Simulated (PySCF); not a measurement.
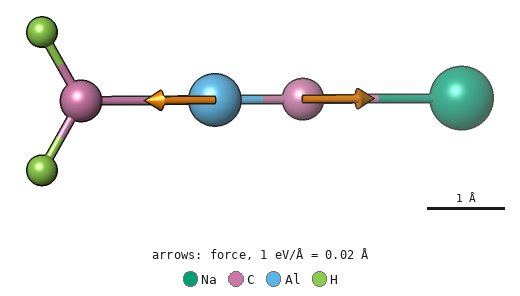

Starting geometry of C2H2AlNa with the computed forces as orange arrows. Style: ball-and-stick. Shown at a tilt.



Method: PySCF, RKS PBE-D4/def2-SVP, density fitting. 

Question: What follows when this structure is relaxed?

Answer: It isn't relaxed: the largest force vector, on a C atom, is 50.70 eV/Å. The final displacements follow the starting forces only in part (cosine between the two patterns 0.59). The Na atom moves most after the best rigid fit: 0.44 Å. Largest moves by element: Na 0.44 Å, C 0.42 Å, H 0.25 Å, Al 0.19 Å. Some distances before and after: Al–C 1.235 → 1.848 Å, C–H 1.060 → 1.106 Å, C–Na 2.227 → 2.243 Å, Al–C 1.878 → 1.867 Å. Among the angles between lasting bonds that change: H–C–H 117.7° → 113.0°, Al–C–H 121.1° → 123.6°, Al–C–H 121.2° → 123.5°. Over 18 geometry steps the energy falls by 254.1 kcal/mol.

Time and hardware: the PySCF run behind this (6 atoms in its input) took 4.7 min (wall time) on 2 threads of AMD EPYC 9B45. The host was shared, so the time is rough.
